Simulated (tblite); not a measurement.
## Saddle-point search of C5H9NSe

- system: C5H9NSe, SMILES C=CC(=[Se])N(C)C
- method: GFN2-xTB saddle search (eigenvector following) and harmonic vibrations, gas phase (tblite 0.8.0)

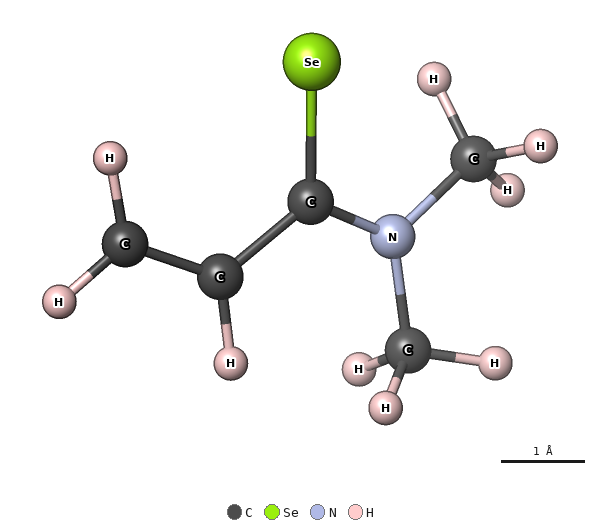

Fig. 1: The input geometry (ball-and-stick view, seen at a tilt). Bond lengths as drawn: C–C 1.33 to 1.45 Å, C–H 1.08 to 1.09 Å, C–N 1.34 to 1.45 Å and C–Se 1.82 Å.

### Summary

```tsv
quantity	value
outcome	converged
total energy	−581.2516 eV
point group	Cs
hardware	1 CPU thread, shared host
wall time	4.6 s
peak memory	0.2 GiB
```

### Input
```
{"job": {"xc": "GFN2-xTB", "basis": "xTB", "kind": "saddle"}, "charge": 0, "multiplicity": 1}
C      2.813644    -0.170809     0.518666
C      1.595955     0.299978     0.267927
C      0.378572    -0.473927     0.451414
Se     0.417314    -2.012240     1.418671
N     -0.766779    -0.040853    -0.090844
C     -1.935791    -0.889391    -0.106603
C     -0.941893     1.261834    -0.694170
H      3.693754     0.424276     0.350476
H      2.960938    -1.169494     0.894805
H      1.497322     1.301189    -0.128582
H     -1.634121    -1.930642    -0.228127
H     -2.578621    -0.607536    -0.938192
H     -2.492366    -0.809236     0.829698
H     -1.994499     1.533691    -0.634665
H     -0.373824     2.024697    -0.163978
H     -0.639605     1.258461    -1.746495
```

The first line tells a small driver script what to run in tblite; the rest is the geometry in Å.

Launch command:
```bash
OMP_NUM_THREADS=1 python <driver script> task.json out
```

### Output
```
step      E/eV     max force
  0    -581.22870   0.0318
  1    -581.23195   0.0925
  2    -581.23088   0.0373
  3    -581.23249   0.0376
  4    -581.23380   0.0302
  5    -581.23538   0.1211
  6    -581.23477   0.0219
  7    -581.23611   0.0255
  8    -581.23734   0.0330
  9    -581.23835   0.0627
 10    -581.23786   0.0211
 11    -581.23865   0.0166
 12    -581.24027   0.0178
 13    -581.24152   0.0153
 14    -581.24258   0.0248
 15    -581.24355   0.0323
 16    -581.24513   0.0187
 17    -581.24659   0.0424
 18    -581.24569   0.0106
 19    -581.24647   0.0156
 20    -581.24729   0.0185
 21    -581.24794   0.0142
 22    -581.24876   0.0277
 23    -581.24942   0.0430
 24    -581.25003   0.0387
 25    -581.25060   0.0622
 26    -581.25118   0.0418
 27    -581.25140   0.0294
 28    -581.25151   0.0177
 29    -581.25155   0.0082
 30    -581.25156   0.0024
lowest wavenumbers (cm-1): -85.5 54.1 130.3 168.0 228.4 241.5
```

### Trajectory as extended XYZ (Å, eV, eV/Å), 12 frames, from step=0 to step=30
```
16
Properties=species:S:1:pos:R:3:forces:R:3 step=0 energy=-581.22870
C     2.8136   -0.1708    0.5187    0.0020  -0.0020   0.0130
C     1.5960    0.3000    0.2679   -0.0020   0.0140  -0.0140
C     0.3786   -0.4739    0.4514   -0.0120  -0.0030  -0.0110
Se    0.4173   -2.0122    1.4187    0.0030  -0.0060  -0.0220
N    -0.7668   -0.0409   -0.0908   -0.0190  -0.0250   0.0050
C    -1.9358   -0.8894   -0.1066    0.0210  -0.0050  -0.0190
C    -0.9419    1.2618   -0.6942    0.0190   0.0030  -0.0060
H     3.6938    0.4243    0.3505    0.0080   0.0110   0.0040
H     2.9609   -1.1695    0.8948   -0.0010   0.0060   0.0070
H     1.4973    1.3012   -0.1286   -0.0020  -0.0220  -0.0080
H    -1.6341   -1.9306   -0.2281   -0.0070   0.0210   0.0060
H    -2.5786   -0.6075   -0.9382    0.0010   0.0050   0.0130
H    -2.4924   -0.8092    0.8297   -0.0030   0.0080   0.0240
H    -1.9945    1.5337   -0.6347   -0.0050  -0.0010  -0.0120
H    -0.3738    2.0247   -0.1640   -0.0140  -0.0050   0.0020
H    -0.6396    1.2585   -1.7465    0.0110   0.0010   0.0170
16
Properties=species:S:1:pos:R:3:forces:R:3 step=2 energy=-581.23088
C     2.8132   -0.1669    0.5167    0.0000   0.0010   0.0070
C     1.5935    0.3004    0.2692   -0.0010   0.0040  -0.0090
C     0.3790   -0.4804    0.4437   -0.0060  -0.0030  -0.0070
Se    0.4254   -2.0294    1.3934    0.0020  -0.0040  -0.0160
N    -0.7685   -0.0433   -0.0905   -0.0040  -0.0160   0.0030
C    -1.9418   -0.8851   -0.0959    0.0230   0.0010  -0.0070
C    -0.9359    1.2579   -0.6998    0.0100   0.0040  -0.0020
H     3.6905    0.4358    0.3600    0.0040   0.0080   0.0020
H     2.9651   -1.1700    0.8786    0.0000   0.0040   0.0100
H     1.4900    1.3066   -0.1124   -0.0010  -0.0110  -0.0110
H    -1.6472   -1.9282   -0.2117    0.0020  -0.0030   0.0020
H    -2.5869   -0.6055   -0.9253   -0.0170   0.0110  -0.0100
H    -2.4928   -0.7953    0.8424   -0.0100   0.0080   0.0350
H    -1.9917    1.5217   -0.6727   -0.0020  -0.0010  -0.0120
H    -0.3901    2.0259   -0.1534   -0.0120  -0.0040   0.0050
H    -0.6017    1.2560   -1.7422    0.0130   0.0030   0.0110
16
Properties=species:S:1:pos:R:3:forces:R:3 step=5 energy=-581.23538
C     2.8087   -0.1599    0.5083   -0.0050  -0.0010   0.0020
C     1.5845    0.3046    0.2778    0.0040   0.0000  -0.0060
C     0.3761   -0.4905    0.4304    0.0000  -0.0010  -0.0040
Se    0.4330   -2.0572    1.3489    0.0010  -0.0070  -0.0020
N    -0.7732   -0.0474   -0.0944   -0.0100   0.0080  -0.0160
C    -1.9546   -0.8768   -0.0654   -0.0060   0.0030   0.0010
C    -0.9172    1.2477   -0.7237   -0.0200   0.0560  -0.0360
H     3.6797    0.4583    0.3793    0.0040   0.0040  -0.0010
H     2.9706   -1.1756    0.8289   -0.0010   0.0070   0.0070
H     1.4695    1.3252   -0.0593    0.0020  -0.0100  -0.0090
H    -1.6756   -1.9210   -0.2124   -0.0060   0.0050   0.0000
H    -2.6352   -0.5773   -0.8594    0.0040   0.0010   0.0160
H    -2.4613   -0.7994    0.9003    0.0070  -0.0020  -0.0050
H    -1.9796    1.4849   -0.8020    0.1180  -0.0210  -0.0080
H    -0.4452    2.0319   -0.1265   -0.0560  -0.0550  -0.0530
H    -0.4801    1.2525   -1.7307   -0.0360   0.0120   0.1150
16
Properties=species:S:1:pos:R:3:forces:R:3 step=8 energy=-581.23734
C     2.8067   -0.1588    0.5146    0.0000   0.0010   0.0010
C     1.5837    0.3049    0.2766    0.0000  -0.0010  -0.0050
C     0.3741   -0.4883    0.4292    0.0000  -0.0020  -0.0030
Se    0.4256   -2.0552    1.3481    0.0020  -0.0030  -0.0050
N    -0.7746   -0.0452   -0.0970   -0.0060   0.0010  -0.0030
C    -1.9539   -0.8771   -0.0605   -0.0180  -0.0050   0.0020
C    -0.9150    1.2472   -0.7321   -0.0040   0.0090  -0.0070
H     3.6787    0.4581    0.3853   -0.0010   0.0010   0.0000
H     2.9664   -1.1726    0.8421    0.0000   0.0040   0.0070
H     1.4705    1.3235   -0.0668    0.0000  -0.0050  -0.0100
H    -1.6787   -1.9153   -0.2558   -0.0130   0.0210   0.0030
H    -2.6620   -0.5493   -0.8187    0.0140  -0.0070   0.0290
H    -2.4272   -0.8384    0.9250    0.0150  -0.0030  -0.0230
H    -1.9738    1.4830   -0.8223    0.0240  -0.0090  -0.0110
H    -0.4513    2.0338   -0.1354   -0.0170  -0.0090  -0.0020
H    -0.4693    1.2496   -1.7321    0.0040   0.0060   0.0260
16
Properties=species:S:1:pos:R:3:forces:R:3 step=10 energy=-581.23786
C     2.8068   -0.1585    0.5152    0.0000   0.0010   0.0010
C     1.5840    0.3033    0.2723    0.0000  -0.0020  -0.0040
C     0.3744   -0.4892    0.4279    0.0000  -0.0020  -0.0030
Se    0.4260   -2.0555    1.3478    0.0020  -0.0030  -0.0060
N    -0.7745   -0.0458   -0.0976   -0.0030  -0.0010  -0.0020
C    -1.9542   -0.8772   -0.0608   -0.0110  -0.0030   0.0020
C    -0.9150    1.2482   -0.7294   -0.0010   0.0070  -0.0030
H     3.6789    0.4576    0.3824   -0.0010   0.0020   0.0000
H     2.9663   -1.1698    0.8503    0.0000   0.0040   0.0080
H     1.4709    1.3192   -0.0786    0.0000  -0.0040  -0.0100
H    -1.6794   -1.9155   -0.2543   -0.0100   0.0130   0.0020
H    -2.6611   -0.5503   -0.8200    0.0060  -0.0030   0.0200
H    -2.4284   -0.8369    0.9238    0.0110  -0.0020  -0.0120
H    -1.9736    1.4813   -0.8244    0.0140  -0.0060  -0.0110
H    -0.4566    2.0340   -0.1277   -0.0140  -0.0060   0.0010
H    -0.4644    1.2550   -1.7268    0.0070   0.0060   0.0170
16
Properties=species:S:1:pos:R:3:forces:R:3 step=13 energy=-581.24152
C     2.8055   -0.1536    0.5244   -0.0090   0.0000   0.0010
C     1.5835    0.2974    0.2566    0.0090  -0.0020  -0.0030
C     0.3747   -0.4953    0.4151    0.0000  -0.0010  -0.0030
Se    0.4267   -2.0669    1.3256    0.0010  -0.0030  -0.0060
N    -0.7758   -0.0481   -0.1041   -0.0010  -0.0010  -0.0020
C    -1.9582   -0.8744   -0.0503   -0.0060  -0.0010   0.0020
C    -0.9104    1.2485   -0.7321    0.0010   0.0040  -0.0010
H     3.6764    0.4633    0.3876   -0.0010   0.0010   0.0010
H     2.9655   -1.1563    0.8848   -0.0020   0.0110   0.0040
H     1.4700    1.3052   -0.1173    0.0020  -0.0100  -0.0050
H    -1.6955   -1.9089   -0.2787   -0.0070   0.0070   0.0000
H    -2.6887   -0.5258   -0.7761    0.0030   0.0000   0.0150
H    -2.3988   -0.8578    0.9502    0.0070  -0.0020  -0.0040
H    -1.9669    1.4671   -0.8702    0.0080  -0.0040  -0.0100
H    -0.4883    2.0361   -0.1058   -0.0110  -0.0050   0.0010
H    -0.4197    1.2696   -1.7098    0.0070   0.0040   0.0120
16
Properties=species:S:1:pos:R:3:forces:R:3 step=16 energy=-581.24513
C     2.8050   -0.1434    0.5477   -0.0160  -0.0010   0.0010
C     1.5877    0.2821    0.2215    0.0160  -0.0020  -0.0020
C     0.3786   -0.5077    0.3904    0.0000   0.0000  -0.0030
Se    0.4326   -2.0881    1.2856    0.0010  -0.0020  -0.0060
N    -0.7753   -0.0531   -0.1153   -0.0010   0.0000  -0.0020
C    -1.9621   -0.8714   -0.0435   -0.0040   0.0000   0.0020
C    -0.9100    1.2528   -0.7243    0.0010   0.0020  -0.0010
H     3.6754    0.4710    0.3969   -0.0010   0.0000   0.0020
H     2.9616   -1.1217    0.9717   -0.0050   0.0180   0.0000
H     1.4785    1.2661   -0.2124    0.0040  -0.0160  -0.0010
H    -1.7141   -1.9035   -0.2976   -0.0050   0.0050  -0.0010
H    -2.7105   -0.5045   -0.7412    0.0020   0.0010   0.0110
H    -2.3741   -0.8702    0.9693    0.0060  -0.0020  -0.0020
H    -1.9650    1.4634   -0.8825    0.0040  -0.0020  -0.0060
H    -0.5084    2.0334   -0.0754   -0.0060  -0.0040   0.0000
H    -0.3999    1.2951   -1.6911    0.0030   0.0030   0.0070
16
Properties=species:S:1:pos:R:3:forces:R:3 step=19 energy=-581.24647
C     2.8035   -0.1414    0.5489   -0.0030   0.0010   0.0020
C     1.5863    0.2816    0.2198    0.0030  -0.0010  -0.0020
C     0.3782   -0.5105    0.3845    0.0000  -0.0010  -0.0020
Se    0.4332   -2.0953    1.2717    0.0010  -0.0020  -0.0050
N    -0.7761   -0.0543   -0.1189   -0.0020   0.0000  -0.0020
C    -1.9647   -0.8687   -0.0339   -0.0060   0.0000   0.0010
C    -0.9060    1.2504   -0.7314   -0.0030   0.0070  -0.0050
H     3.6728    0.4756    0.4026   -0.0010   0.0010   0.0020
H     2.9609   -1.1199    0.9712   -0.0010   0.0050   0.0040
H     1.4759    1.2668   -0.2103    0.0010  -0.0050  -0.0040
H    -1.7271   -1.8978   -0.3103   -0.0060   0.0070   0.0000
H    -2.7280   -0.4875   -0.7074    0.0050   0.0000   0.0130
H    -2.3527   -0.8827    0.9884    0.0070  -0.0030  -0.0060
H    -1.9574    1.4493   -0.9259    0.0150  -0.0030  -0.0030
H    -0.5347    2.0352   -0.0686   -0.0080  -0.0070  -0.0070
H    -0.3642    1.2992   -1.6806   -0.0030   0.0020   0.0140
16
Properties=species:S:1:pos:R:3:forces:R:3 step=21 energy=-581.24794
C     2.8022   -0.1377    0.5541   -0.0020   0.0010   0.0010
C     1.5859    0.2792    0.2141    0.0020  -0.0010   0.0000
C     0.3791   -0.5160    0.3733    0.0000  -0.0010  -0.0010
Se    0.4364   -2.1084    1.2464    0.0000  -0.0010  -0.0030
N    -0.7764   -0.0566   -0.1247   -0.0020   0.0000  -0.0010
C    -1.9680   -0.8643   -0.0218   -0.0050   0.0000   0.0010
C    -0.9022    1.2477   -0.7390   -0.0030   0.0060  -0.0050
H     3.6698    0.4829    0.4135   -0.0010   0.0010   0.0020
H     2.9604   -1.1142    0.9806   -0.0010   0.0020   0.0030
H     1.4745    1.2636   -0.2172    0.0010  -0.0010  -0.0020
H    -1.7462   -1.8901   -0.3228   -0.0050   0.0070  -0.0010
H    -2.7480   -0.4660   -0.6653    0.0050   0.0000   0.0120
H    -2.3266   -0.8944    1.0109    0.0070  -0.0040  -0.0060
H    -1.9478    1.4320   -0.9741    0.0140  -0.0020  -0.0010
H    -0.5668    2.0363   -0.0611   -0.0060  -0.0070  -0.0080
H    -0.3261    1.3061   -1.6668   -0.0050   0.0010   0.0110
16
Properties=species:S:1:pos:R:3:forces:R:3 step=24 energy=-581.25003
C     2.7984   -0.1288    0.5755   -0.0060   0.0010   0.0000
C     1.5872    0.2736    0.2012    0.0060  -0.0020   0.0010
C     0.3807   -0.5228    0.3549   -0.0010  -0.0010   0.0000
Se    0.4396   -2.1298    1.2010    0.0010   0.0010  -0.0010
N    -0.7775   -0.0562   -0.1301   -0.0020  -0.0010   0.0010
C    -1.9708   -0.8582   -0.0042   -0.0210  -0.0080  -0.0010
C    -0.8989    1.2439   -0.7536   -0.0010   0.0000  -0.0010
H     3.6654    0.4937    0.4395    0.0000   0.0000   0.0010
H     2.9529   -1.0944    1.0275   -0.0020   0.0040   0.0000
H     1.4794    1.2488   -0.2515    0.0010  -0.0030   0.0000
H    -1.7811   -1.8676   -0.3784   -0.0120   0.0280   0.0080
H    -2.7852   -0.4143   -0.5716    0.0250  -0.0140   0.0260
H    -2.2643   -0.9472    1.0462    0.0100  -0.0020  -0.0320
H    -1.9381    1.4167   -1.0216    0.0020  -0.0010   0.0000
H    -0.5905    2.0391   -0.0706    0.0000   0.0000  -0.0010
H    -0.2975    1.3034   -1.6644    0.0000   0.0000   0.0000
16
Properties=species:S:1:pos:R:3:forces:R:3 step=27 energy=-581.25140
C     2.7935   -0.1177    0.6007   -0.0040   0.0000  -0.0010
C     1.5883    0.2700    0.1929    0.0040  -0.0010   0.0010
C     0.3825   -0.5284    0.3403    0.0000   0.0000   0.0000
Se    0.4447   -2.1509    1.1560    0.0010   0.0010   0.0000
N    -0.7786   -0.0543   -0.1304   -0.0020  -0.0010   0.0000
C    -1.9732   -0.8515    0.0128   -0.0160  -0.0070  -0.0010
C    -0.8953    1.2369   -0.7726    0.0000   0.0000   0.0000
H     3.6598    0.5070    0.4705    0.0000   0.0000   0.0000
H     2.9434   -1.0727    1.0761   -0.0010   0.0020  -0.0010
H     1.4847    1.2360   -0.2801    0.0010  -0.0020   0.0010
H    -1.8291   -1.8307   -0.4521   -0.0070   0.0210   0.0100
H    -2.8187   -0.3534   -0.4544    0.0210  -0.0140   0.0150
H    -2.1915   -1.0209    1.0712    0.0040   0.0010  -0.0250
H    -1.9308    1.4027   -1.0587    0.0000  -0.0010   0.0000
H    -0.5981    2.0425   -0.0964    0.0000   0.0000  -0.0010
H    -0.2818    1.2856   -1.6758    0.0000   0.0000   0.0000
16
Properties=species:S:1:pos:R:3:forces:R:3 step=30 energy=-581.25156
C     2.7914   -0.1126    0.6116   -0.0010   0.0000   0.0000
C     1.5893    0.2677    0.1881    0.0010   0.0000   0.0000
C     0.3835   -0.5308    0.3350    0.0000   0.0000   0.0000
Se    0.4478   -2.1587    1.1398    0.0000   0.0000   0.0000
N    -0.7787   -0.0539   -0.1297    0.0000   0.0000   0.0000
C    -1.9742   -0.8491    0.0179   -0.0010  -0.0010   0.0000
C    -0.8942    1.2342   -0.7783    0.0000   0.0000   0.0000
H     3.6577    0.5122    0.4814    0.0000   0.0000   0.0000
H     2.9386   -1.0612    1.1004    0.0000   0.0010  -0.0010
H     1.4881    1.2278   -0.2971    0.0000  -0.0010   0.0010
H    -1.8499   -1.8133   -0.4815   -0.0010   0.0020   0.0010
H    -2.8280   -0.3311   -0.4088    0.0020  -0.0010   0.0010
H    -2.1651   -1.0512    1.0749    0.0000   0.0000  -0.0020
H    -1.9294    1.3992   -1.0660    0.0000   0.0000   0.0000
H    -0.5965    2.0430   -0.1061    0.0000   0.0000   0.0000
H    -0.2805    1.2779   -1.6816    0.0000   0.0000   0.0000
```

Hardware used: one thread of Intel Xeon 6975P-C. The machine was shared with other jobs.
